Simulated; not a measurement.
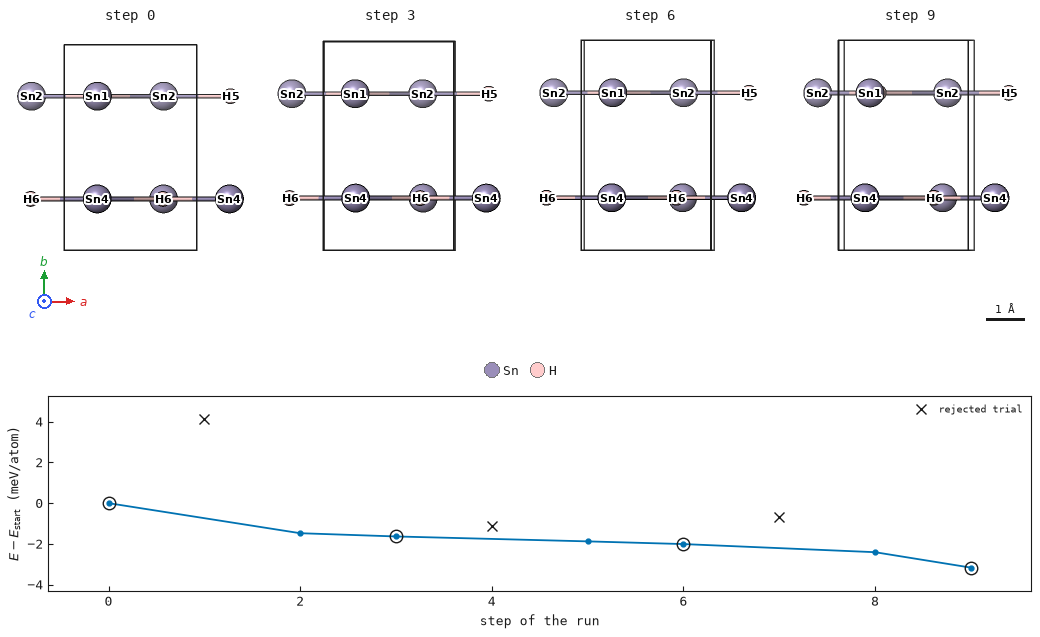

Frames of a relaxation of a crystal of Sn$_{2}$H (a generated structure, set up in P2_1/m), marked on the history of the run. Style: ball-and-stick. Shown: the cell of the calculation, along the c axis.

Level of theory: DFT PBE, scalar-relativistic, plane waves, PAW.

Input
```yaml
crystal:
  lattice:
    - [3.5108402472, 0.0, 0.0]
    - [0.0, 5.4547469043, 0.0]
    - [-0.040823811, 0.0, 6.3201290426]
  atoms:
    - { symbol: Sn, position: [0.2496979247, 0.75, 0.5629936726] }
    - { symbol: Sn, position: [0.7517547967, 0.75, 0.0335719825] }
    - { symbol: Sn, position: [0.7503020753, 0.25, 0.4370063274] }
    - { symbol: Sn, position: [0.2482452033, 0.25, 0.9664280175] }
    - { symbol: H, position: [0.2555613755, 0.75, 0.238750813] }
    - { symbol: H, position: [0.7444386245, 0.25, 0.761249187] }
basis:
  ecutwfc: 420
kpoints:
  mp_grid: { grid: [10, 8, 6] }
hamiltonian:
  xc: pbe
scf:
  occupations: { method: gaussian, width: 0.1 }
output:
  forces: true
  stress: true
  eigenvalues: true
relax:
  adjacent_minimum: "off"
  f_tol: 0.01
  max_steps: 80
  cell: { stress_tol: 0.05 }
```

Launched with:
```bash
dft run input.yaml --threads 1 --pin off --max-ram 2560MiB --backend cpu --events-out ev --progress --plain --runs-dir out
```

Q: Describe the path.

A: The run was cut off at its time limit before the relaxation converged, so the last structure is only a point on the way. The energy falls by 3.2 meV per atom in 6 accepted moves (9 points after the start). The largest force component goes from 0.058 to 0.031 eV/Å. The pressure goes from 0.35 to 0.28 GPa. The line search rejected the trial steps at points 1, 4, 7 of the run, counted from 0. The largest moves relative to the cell, 0.16 Å, are those of Sn2 and Sn4. Sn4 goes roughly along [−3 0 1]. By element the largest moves are Sn 0.16 Å, H 0.08 Å. The volume changes by +1.8 %, with a 3.511 → 3.450 Å (−1.7 %), b 5.455 → 5.572 Å (+2.1 %), c 6.320 → 6.420 Å (+1.6 %), β 90.4° → 93.2°. Among the contacts that change: Sn2–H5 2.178 → 2.333 Å, Sn2–H5 (another image) 2.186 → 2.105 Å, Sn1–H5 2.050 → 2.017 Å. The space group stays P2_1/m (No. 11). The run took 6.9 min on 1 thread of Arm Neoverse V1 (shared host), peak memory 0.72 GiB. From step 0 to 3: H atoms move most (0.06 Å), volume +1.1 %, energy −1.6 meV per atom. From step 3 to 6: Sn atoms move most (0.08 Å), volume +0.6 %, energy −0.4 meV per atom. From step 6 to 9: Sn atoms move most (0.11 Å), volume +0.1 %, energy −1.2 meV per atom.
